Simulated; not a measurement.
# Run report: CH₅GeO, geometry relaxation

CH₅GeO, multiplicity 2, computed with wB97X-V/def2-SVP, UKS.

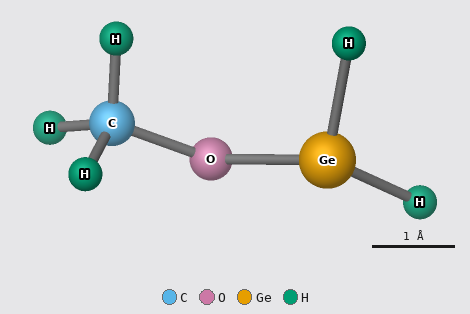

Figure 1. The input geometry (ball-and-stick view, seen at a tilt). Sticks mark near contacts. Bond lengths as drawn: C–H 1.09 to 1.10 Å, C–O 1.41 Å, Ge–H 1.53 to 1.54 Å and Ge–O 1.78 Å.

## Summary

| quantity | value |
| --- | --- |
| outcome | converged |
| total energy | −2192.714118 hartree |
| basis functions | 85 |
| largest force | 0.013 eV/Å |
| ⟨S²⟩ | 0.752 |
| SCF solution under orbital rotations | stable |
| dipole moment | 1.17 D |
| hardware | 1 thread of Arm Neoverse V1, 24 GiB of memory available, shared host |
| wall time | 2.4 min |
| peak memory | 0.35 GiB |

## Input file
```yaml
crystal:
  periodic: [false, false, false]
  atoms:
    - {symbol: C, position_ang: [-0.461600, 0.939500, -0.879600]}
    - {symbol: O, position_ang: [-0.657300, -0.383600, -0.447300]}
    - {symbol: Ge, position_ang: [0.409500, -1.004400, 0.834300]}
    - {symbol: H, position_ang: [-1.194400, 1.152600, -1.661500]}
    - {symbol: H, position_ang: [0.540900, 1.094500, -1.301500]}
    - {symbol: H, position_ang: [-0.607700, 1.666800, -0.069200]}
    - {symbol: H, position_ang: [1.870200, -0.939000, 0.345100]}
    - {symbol: H, position_ang: [-0.054100, -2.444000, 1.070300]}
basis:
  gaussian:
    orbitals: def2-SVP
magnetization:
  spin_polarized: true
  initial_magnetization: 1
hamiltonian:
  xc: {name: wB97X-V}
relax: {}
```

Command:
```bash
dft run job.yaml --threads 1 --pin off --max-ram 3480MiB --events-out events.jsonl --progress --plain --runs-dir runs
```

## Log
```
The last accepted step is kept in runs//last_step.txt (removed where the run ends without a failure and the disk answers)
Functional definition: wB97X-V
  name "wB97X-V"
  parameter omega = 0.3/bohr
  parameter cx = 0.167
  parameter cx1 = 0.603
  parameter cx2 = 1.194
  parameter css0 = 0.556
  parameter css1 = -0.257
  parameter cos0 = 1.219
  parameter cos1 = -1.850
  parameter b = 6.0
  parameter c = 0.01
  exchange = spin_sum(e_x_unif_sr(omega)*poly(b97_u_x, 1 - cx, cx1, cx2)) + cx*exact_x_sr(omega) + exact_x_lr(omega)
  correlation = spin_sum(e_c_pw_same_spin*poly(b97_u_same, css0, css1))
      + integral(e_c_pw_opposite_spin*poly(b97_u_opposite, cos0, cos1)) + vv10(b, c)
919 factors; integrals over basis functions are off by at most 2.9e-4 eV
263 factors; integrals over basis functions are off by at most 5.8e-7 eV
mean field evaluation 1: about -59663.8615 eV, gradient 2.7e1 eV
mean field evaluation 2: about -59662.7195 eV, gradient 3.4e1 eV
mean field evaluation 4: about -59666.7384 eV, gradient 1.1e0 eV
mean field evaluation 8: about -59666.7607 eV, gradient 5.2e-2 eV
mean field evaluation 16: about -59666.7608 eV, gradient 9.8e-5 eV
mean field -59666.76075735 eV, -2192.7130142498 hartree, gradient 1.4e-5 eV, S^2 0.752017; 0 other end points of the search recorded, 0 dependent functions left out
the calculation of the forces begins
reference -59666.76075623 eV, -2192.7130142084 hartree; 26, 25 occupied and 59, 60 virtual orbitals, 919 factors
relax step   1: F+E_penalty+E_count = -59666.76075735 eV  Δ(F+E_penalty+E_count) = +0.000e0 eV  max|allowed force component| = 3.012e-1 eV/Å  Δτ_max = 0.0000 Å  (32 SCF iters, accepted)
these checks for a lower state are left out or cut short: starts, cluster_reference, orbital_swaps, neighbouring_geometries, increment
919 factors; integrals over basis functions are off by at most 3.0e-4 eV
263 factors; integrals over basis functions are off by at most 6.0e-7 eV
mean field -59666.78046452 eV, -2192.7137384749 hartree, gradient 4.3e-5 eV, S^2 0.752155; 0 other end points of the search recorded, 0 dependent functions left out
the calculation of the forces begins
reference -59666.78046339 eV, -2192.7137384331 hartree; 26, 25 occupied and 59, 60 virtual orbitals, 919 factors
relax step   2: F+E_penalty+E_count = -59666.78046452 eV  Δ(F+E_penalty+E_count) = -1.971e-2 eV  max|allowed force component| = 9.640e-2 eV/Å  Δτ_max = 0.0505 Å  (31 SCF iters, accepted)
these checks for a lower state are left out or cut short: starts, cluster_reference, orbital_swaps, neighbouring_geometries, increment
919 factors; integrals over basis functions are off by at most 3.1e-4 eV
263 factors; integrals over basis functions are off by at most 6.2e-7 eV
mean field -59666.78593631 eV, -2192.7139395591 hartree, gradient 2.6e-5 eV, S^2 0.752421; 0 other end points of the search recorded, 0 dependent functions left out
the calculation of the forces begins
reference -59666.78593516 eV, -2192.7139395170 hartree; 26, 25 occupied and 59, 60 virtual orbitals, 919 factors
relax step   3: F+E_penalty+E_count = -59666.78593631 eV  Δ(F+E_penalty+E_count) = -5.472e-3 eV  max|allowed force component| = 2.431e-1 eV/Å  Δτ_max = 0.0949 Å  (34 SCF iters, accepted)
these checks for a lower state are left out or cut short: starts, cluster_reference, orbital_swaps, neighbouring_geometries, increment
919 factors; integrals over basis functions are off by at most 3.1e-4 eV
263 factors; integrals over basis functions are off by at most 6.1e-7 eV
mean field evaluation 32: about -59666.7616 eV, gradient 1.5e0 eV
mean field -59666.78735477 eV, -2192.7139916867 hartree, gradient 4.3e-5 eV, S^2 0.752288; 0 other end points of the search recorded, 0 dependent functions left out
the calculation of the forces begins
reference -59666.78735364 eV, -2192.7139916451 hartree; 26, 25 occupied and 59, 60 virtual orbitals, 919 factors
relax step   4: F+E_penalty+E_count = -59666.78735477 eV  Δ(F+E_penalty+E_count) = -1.418e-3 eV  max|allowed force component| = 1.031e-1 eV/Å  Δτ_max = 0.0305 Å  (31 SCF iters, accepted)
these checks for a lower state are left out or cut short: starts, cluster_reference, orbital_swaps, neighbouring_geometries, increment
919 factors; integrals over basis functions are off by at most 3.1e-4 eV
263 factors; integrals over basis functions are off by at most 6.1e-7 eV
mean field -59666.78986040 eV, -2192.7140837670 hartree, gradient 3.9e-5 eV, S^2 0.752324; 0 other end points of the search recorded, 0 dependent functions left out
the calculation of the forces begins
reference -59666.78985927 eV, -2192.7140837254 hartree; 26, 25 occupied and 59, 60 virtual orbitals, 919 factors
relax step   5: F+E_penalty+E_count = -59666.78986040 eV  Δ(F+E_penalty+E_count) = -2.506e-3 eV  max|allowed force component| = 7.996e-2 eV/Å  Δτ_max = 0.0255 Å  (33 SCF iters, accepted)
these checks for a lower state are left out or cut short: starts, cluster_reference, orbital_swaps, neighbouring_geometries, increment
919 factors; integrals over basis functions are off by at most 3.1e-4 eV
263 factors; integrals over basis functions are off by at most 6.1e-7 eV
mean field -59666.79039927 eV, -2192.7141035702 hartree, gradient 3.9e-5 eV, S^2 0.752341; 0 other end points of the search recorded, 0 dependent functions left out
the calculation of the forces begins
reference -59666.79039814 eV, -2192.7141035286 hartree; 26, 25 occupied and 59, 60 virtual orbitals, 919 factors
relax step   6: F+E_penalty+E_count = -59666.79039927 eV  Δ(F+E_penalty+E_count) = -5.389e-4 eV  max|allowed force component| = 3.971e-2 eV/Å  Δτ_max = 0.0179 Å  (31 SCF iters, accepted)
these checks for a lower state are left out or cut short: starts, cluster_reference, orbital_swaps, neighbouring_geometries, increment
919 factors; integrals over basis functions are off by at most 3.1e-4 eV
263 factors; integrals over basis functions are off by at most 6.1e-7 eV
mean field -59666.79058282 eV, -2192.7141103153 hartree, gradient 4.7e-5 eV, S^2 0.752334; 0 other end points of the search recorded, 0 dependent functions left out
the calculation of the forces begins
reference -59666.79058168 eV, -2192.7141102737 hartree; 26, 25 occupied and 59, 60 virtual orbitals, 919 factors
relax step   7: F+E_penalty+E_count = -59666.79058282 eV  Δ(F+E_penalty+E_count) = -1.835e-4 eV  max|allowed force component| = 1.646e-2 eV/Å  Δτ_max = 0.0189 Å  (31 SCF iters, accepted)
these checks for a lower state are left out or cut short: starts, cluster_reference, orbital_swaps, neighbouring_geometries, increment
919 factors; integrals over basis functions are off by at most 3.1e-4 eV
263 factors; integrals over basis functions are off by at most 6.1e-7 eV
mean field -59666.79068961 eV, -2192.7141142400 hartree, gradient 2.6e-5 eV, S^2 0.752346; 0 other end points of the search recorded, 0 dependent functions left out
the calculation of the forces begins
reference -59666.79068848 eV, -2192.7141141983 hartree; 26, 25 occupied and 59, 60 virtual orbitals, 919 factors
relax step   8: F+E_penalty+E_count = -59666.79068961 eV  Δ(F+E_penalty+E_count) = -1.068e-4 eV  max|allowed force component| = 1.127e-2 eV/Å  Δτ_max = 0.0111 Å  (29 SCF iters, accepted)
these checks for a lower state are left out or cut short: starts, cluster_reference, orbital_swaps, neighbouring_geometries, increment
919 factors; integrals over basis functions are off by at most 3.1e-4 eV
263 factors; integrals over basis functions are off by at most 6.2e-7 eV
mean field -59666.79077957 eV, -2192.7141175459 hartree, gradient 3.9e-5 eV, S^2 0.752361; 0 other end points of the search recorded, 0 dependent functions left out
the calculation of the forces begins
reference -59666.79077844 eV, -2192.7141175043 hartree; 26, 25 occupied and 59, 60 virtual orbitals, 919 factors
relax step   9: F+E_penalty+E_count = -59666.79077957 eV  Δ(F+E_penalty+E_count) = -8.996e-5 eV  max|allowed force component| = 9.661e-3 eV/Å  Δτ_max = 0.0212 Å  (31 SCF iters, accepted)
919 factors; integrals over basis functions are off by at most 3.1e-4 eV
263 factors; integrals over basis functions are off by at most 6.2e-7 eV
mean field evaluation 64: about -59666.7908 eV, gradient 3.9e-5 eV
```

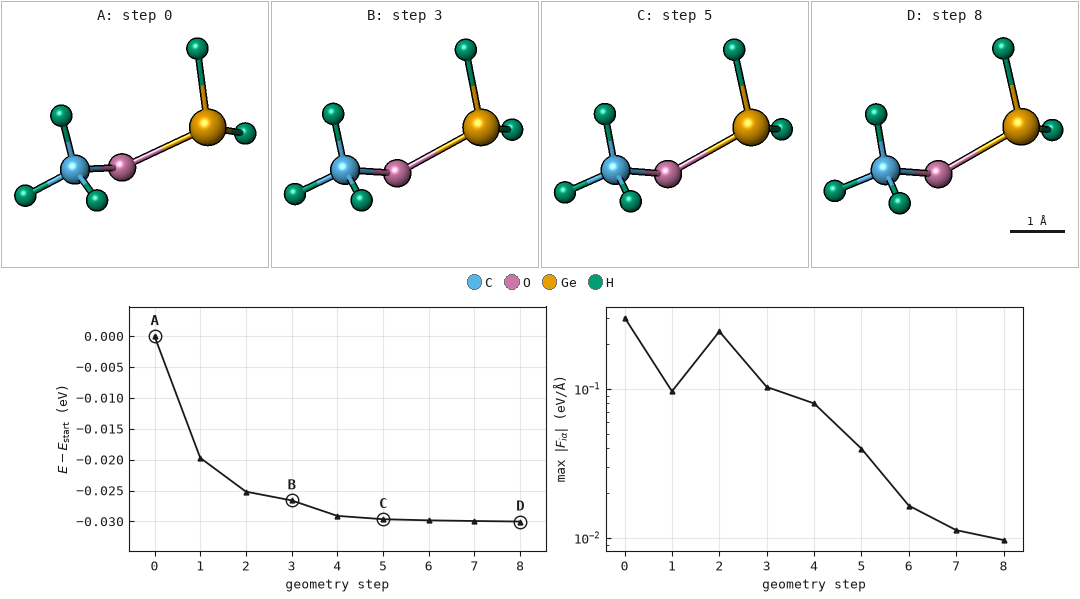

Figure 2. Frames of the relaxation (ball-and-stick view, seen at a tilt) above the curves, on which the letters mark them (the first geometry is step 0 here and step 1 in the log).

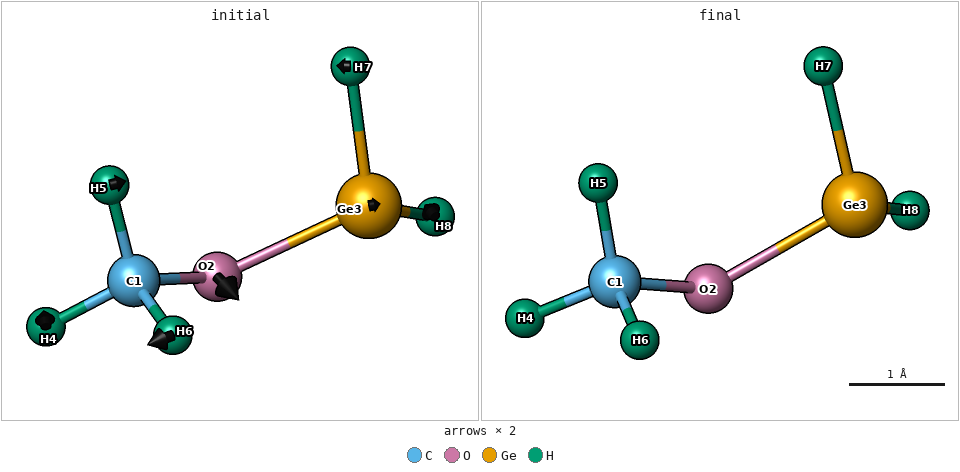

Figure 3. Before (left) and after (right) the relaxation, at one scale (ball-and-stick view, seen at a tilt). The black arrows give the displacements, magnified 2 times. After 8 geometry steps the energy has fallen by 0.030 eV. Largest force component: 0.3 eV/Å at the start, 0.0097 eV/Å at the end. O2 moves most after the best rigid fit: 0.20 Å. Largest moves by element: O 0.20 Å, H 0.16 Å, Ge 0.06 Å, C 0.02 Å. Distances before and after: Ge3–H7 1.542 → 1.557 Å, Ge3–H8 1.531 → 1.544 Å, C1–H4 1.093 → 1.103 Å, C1–H5 1.099 → 1.109 Å. Among the angles that change: C1–O2–Ge3 117.8° → 121.9°. (Atoms are counted from 1 in the order of the input.)

```
mean field -59666.79077957 eV, -2192.7141175459 hartree, gradient 3.9e-5 eV, S^2 0.752361; 1 other end points of the search recorded, 0 dependent functions left out
the calculation of the forces begins
reference -59666.79077844 eV, -2192.7141175043 hartree; 26, 25 occupied and 59, 60 virtual orbitals, 919 factors
Total energy: -59666.79077844 eV, -2192.7141175043 hartree
Atom 0 at    -0.464501     0.951456    -0.860617 Å, force    -0.008069    -0.008932    -0.000744 eV/Å
Atom 1 at    -0.711697    -0.301274    -0.269530 Å, force     0.004214     0.002451     0.004123 eV/Å
Atom 2 at     0.428550    -1.039780     0.884310 Å, force     0.000371     0.003771    -0.009661 eV/Å
Atom 3 at    -1.142666     1.069085    -1.722532 Å, force     0.007943     0.002635     0.007652 eV/Å
Atom 4 at     0.576461     1.047158    -1.229571 Å, force    -0.005064     0.006259     0.004393 eV/Å
Atom 5 at    -0.659880     1.784813    -0.158534 Å, force     0.005854    -0.007850    -0.008660 eV/Å
Atom 6 at     1.855255    -0.919096     0.272288 Å, force    -0.004548     0.000268     0.001671 eV/Å
Atom 7 at    -0.036022    -2.509962     0.974786 Å, force    -0.000701     0.001398     0.001226 eV/Å
Dipole moment:     0.182530     0.158649     0.026988 e Å
```

## Trajectory as extended XYZ (Å, eV, eV/Å), 9 frames, from step=1 to step=9
```
8
Properties=species:S:1:pos:R:3:forces:R:3 step=1 energy=-59666.76076
C    -0.4616    0.9395   -0.8796   -0.1090  -0.1434  -0.0675
O    -0.6573   -0.3836   -0.4473    0.0217  -0.0332   0.1375
Ge    0.4095   -1.0044    0.8343   -0.0864  -0.0027   0.2413
H    -1.1944    1.1526   -1.6615   -0.2117   0.1089  -0.2558
H     0.5409    1.0945   -1.3015    0.3012   0.0566  -0.1261
H    -0.6077    1.6668   -0.0692   -0.0521   0.1958   0.1862
H     1.8702   -0.9390    0.3451    0.1932   0.0280  -0.0969
H    -0.0541   -2.4440    1.0703   -0.0568  -0.2100  -0.0186
8
Properties=species:S:1:pos:R:3:forces:R:3 step=2 energy=-59666.78047
C    -0.4647    0.9470   -0.8813   -0.0477  -0.0920   0.0019
O    -0.6673   -0.3638   -0.4019    0.0466   0.0964   0.0546
Ge    0.4117   -1.0200    0.8572   -0.0245  -0.0333   0.0857
H    -1.1962    1.1430   -1.6792   -0.0496  -0.0016  -0.0636
H     0.5474    1.0875   -1.3042    0.0747   0.0034  -0.0260
H    -0.6149    1.7059   -0.0917   -0.0123   0.0354   0.0276
H     1.8759   -0.9370    0.3449    0.0276   0.0159  -0.0330
H    -0.0464   -2.4802    1.0467   -0.0149  -0.0242  -0.0473
8
Properties=species:S:1:pos:R:3:forces:R:3 step=3 energy=-59666.78594
C    -0.4632    0.9467   -0.8742   -0.0332  -0.0746   0.0564
O    -0.6938   -0.3314   -0.3167    0.0748   0.2431  -0.0110
Ge    0.4113   -1.0260    0.9016   -0.0428  -0.1721  -0.1692
H    -1.1893    1.1072   -1.6912    0.0467  -0.0285   0.0614
H     0.5577    1.0430   -1.3008   -0.0693  -0.0140   0.0486
H    -0.6056    1.7578   -0.1291    0.0166  -0.0915  -0.0853
H     1.8613   -0.9039    0.3400   -0.0202   0.0388   0.0428
H    -0.0329   -2.5111    0.9610    0.0274   0.0988   0.0563
8
Properties=species:S:1:pos:R:3:forces:R:3 step=4 energy=-59666.78736
C    -0.4632    0.9484   -0.8723   -0.0139  -0.0831   0.0567
O    -0.7086   -0.3190   -0.3001    0.0988   0.1031  -0.0246
Ge    0.4125   -1.0476    0.8838   -0.0606   0.0440   0.0034
H    -1.1855    1.1051   -1.6927    0.0397  -0.0183   0.0462
H     0.5597    1.0281   -1.2964   -0.0596  -0.0011   0.0355
H    -0.5990    1.7693   -0.1385    0.0134  -0.0685  -0.0561
H     1.8657   -0.8738    0.3423   -0.0772  -0.0539  -0.0134
H    -0.0362   -2.5282    0.9645    0.0594   0.0777  -0.0478
8
Properties=species:S:1:pos:R:3:forces:R:3 step=5 energy=-59666.78986
C    -0.4627    0.9424   -0.8680    0.0269   0.0800  -0.0174
O    -0.7056   -0.3161   -0.2916   -0.0660   0.0193  -0.0430
Ge    0.4109   -1.0367    0.8908    0.0504  -0.0372   0.0353
H    -1.1752    1.0938   -1.6961    0.0065  -0.0186   0.0045
H     0.5634    1.0300   -1.2784   -0.0044  -0.0233  -0.0098
H    -0.6066    1.7670   -0.1439   -0.0238  -0.0013   0.0115
H     1.8523   -0.8837    0.3230    0.0055  -0.0037   0.0058
H    -0.0310   -2.5143    0.9548    0.0050  -0.0152   0.0131
8
Properties=species:S:1:pos:R:3:forces:R:3 step=6 energy=-59666.79040
C    -0.4624    0.9456   -0.8647   -0.0105  -0.0029  -0.0038
O    -0.7159   -0.3100   -0.2821    0.0397   0.0020   0.0231
Ge    0.4154   -1.0393    0.8886   -0.0360   0.0177  -0.0247
H    -1.1615    1.0875   -1.7051   -0.0092  -0.0039  -0.0064
H     0.5687    1.0276   -1.2624    0.0105  -0.0050   0.0045
H    -0.6209    1.7746   -0.1490   -0.0044   0.0046   0.0078
H     1.8503   -0.8872    0.3055    0.0064  -0.0068  -0.0031
H    -0.0281   -2.5166    0.9598    0.0036  -0.0056   0.0026
8
Properties=species:S:1:pos:R:3:forces:R:3 step=7 energy=-59666.79058
C    -0.4641    0.9490   -0.8654    0.0165  -0.0066  -0.0053
O    -0.7069   -0.3099   -0.2867   -0.0131  -0.0061   0.0067
Ge    0.4199   -1.0388    0.8857    0.0006  -0.0005   0.0049
H    -1.1612    1.0846   -1.7090    0.0023   0.0011   0.0011
H     0.5689    1.0403   -1.2572   -0.0056   0.0088   0.0009
H    -0.6339    1.7744   -0.1479   -0.0032   0.0027  -0.0025
H     1.8563   -0.9045    0.3011    0.0008  -0.0023  -0.0027
H    -0.0336   -2.5127    0.9701    0.0018   0.0030  -0.0031
8
Properties=species:S:1:pos:R:3:forces:R:3 step=8 energy=-59666.79069
C    -0.4642    0.9501   -0.8637    0.0053  -0.0113  -0.0031
O    -0.7094   -0.3063   -0.2797   -0.0018  -0.0027   0.0080
Ge    0.4227   -1.0392    0.8856   -0.0009   0.0011  -0.0039
H    -1.1545    1.0789   -1.7139    0.0039   0.0024   0.0031
H     0.5717    1.0419   -1.2475   -0.0051   0.0089   0.0035
H    -0.6430    1.7789   -0.1521    0.0014  -0.0021  -0.0053
H     1.8558   -0.9097    0.2912   -0.0014   0.0007  -0.0016
H    -0.0335   -2.5123    0.9708   -0.0013   0.0031  -0.0008
8
Properties=species:S:1:pos:R:3:forces:R:3 step=9 energy=-59666.79078
C    -0.4645    0.9515   -0.8606   -0.0081  -0.0089  -0.0007
O    -0.7117   -0.3013   -0.2695    0.0042   0.0025   0.0041
Ge    0.4285   -1.0398    0.8843    0.0004   0.0038  -0.0097
H    -1.1427    1.0691   -1.7225    0.0079   0.0026   0.0077
H     0.5765    1.0472   -1.2296   -0.0051   0.0063   0.0044
H    -0.6599    1.7848   -0.1585    0.0059  -0.0078  -0.0087
H     1.8553   -0.9191    0.2723   -0.0045   0.0003   0.0017
H    -0.0360   -2.5100    0.9748   -0.0007   0.0014   0.0012
```
